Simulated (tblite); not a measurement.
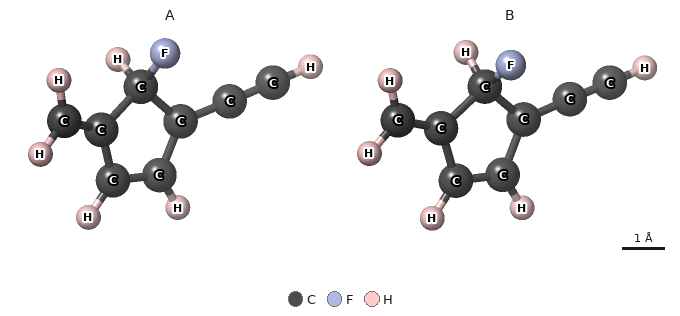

Two geometries of C₈H₆F (charge +1), drawn at one scale. One is the start of a relaxation, the other its converged end. Style: ball-and-stick. Shown at a tilt.

Theory: GFN2-xTB geometry optimisation, gas phase in tblite. 

Q: Which one is relaxed?

A: Structure A is the relaxed one. The energy falls by 17.1 kJ/mol in 65 geometry steps. The largest move after the best rigid fit is that of the F atom, 0.46 Å. By element the largest moves are F 0.46 Å, H 0.44 Å, C 0.27 Å. Among the contacts that change: C–C 1.341 → 1.383 Å, C–C 1.460 → 1.426 Å, C–C 1.430 → 1.398 Å, C–C 1.402 → 1.377 Å. Among the angles between lasting bonds that change: C–C–F 111.0° → 115.0°, C–C–H 111.4° → 108.3°, C–C–C 126.5° → 123.5°.

Cost: the GFN2-xTB geometry optimisation behind this (15 atoms in its input) needed 0.66 s on one thread of Arm Neoverse N1, with a peak memory of 0.18 GiB. The host was shared with other jobs.
